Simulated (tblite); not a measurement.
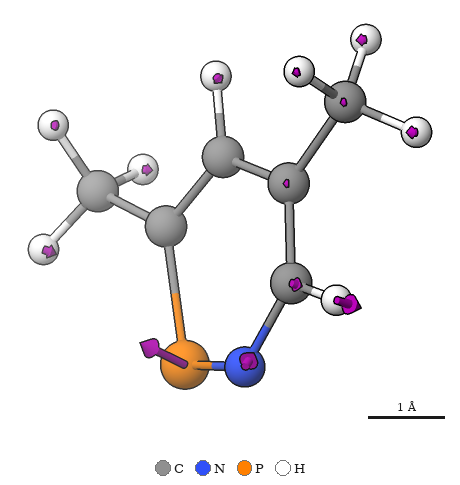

This is a relaxation of C6H8NP. The starting structure is drawn; purple arrows show the displacements, magnified 3 times. The two geometries are superimposed by the best rigid fit.

The picture is a ball-and-stick view, seen from a free direction.

Computed with GFN2-xTB geometry optimisation, gas phase (tblite). 

Atoms of which element are displaced furthest, and by how much?

Phosphorus: up to 0.31 Å, against 0.16 Å for hydrogen.

What happened in the run?

After 35 geometry steps the energy has fallen by 12.1 kcal/mol. The atom that moves furthest after the best rigid fit is the P atom (0.31 Å). Largest moves by element: P 0.31 Å, H 0.16 Å, N 0.12 Å, C 0.07 Å. Among the contacts that change: N–P 1.731 → 1.611 Å, C–P 1.852 → 1.761 Å, C–N 1.350 → 1.313 Å, C–C 1.414 → 1.394 Å. Bond angles that change, for instance: C–N–P 120.6° → 125.9°, C–C–N 130.6° → 126.1°, N–C–H 111.6° → 114.9°. Among other motions, torsion angles change about N–P by about 20°.

Time and hardware: the GFN2-xTB geometry optimisation behind this (16 atoms in its input) took 0.18 s of wall time on one thread of Arm Neoverse V2, with a peak memory of 0.18 GiB. The host was shared with other jobs.
